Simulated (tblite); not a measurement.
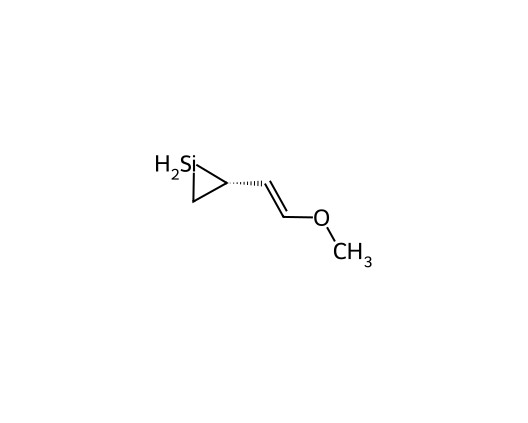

(Drawn from a calculation with tblite.)

2D structure.

Q: Transcribe the drawing into SMILES.

A: CO/C=C/[C@@H]1C[SiH2]1

Q: Give the formula, hydrogens included.

A: C5H10OSi.

Q: An optimisation with GFN2-xTB gave a structure of which point group?

A: C1.

Time and hardware: the GFN2-xTB harmonic vibrations run behind this (17 atoms in its input) took 0.93 s on one thread of Arm Neoverse N1, with a peak memory of 0.18 GiB. The host was shared with other jobs.
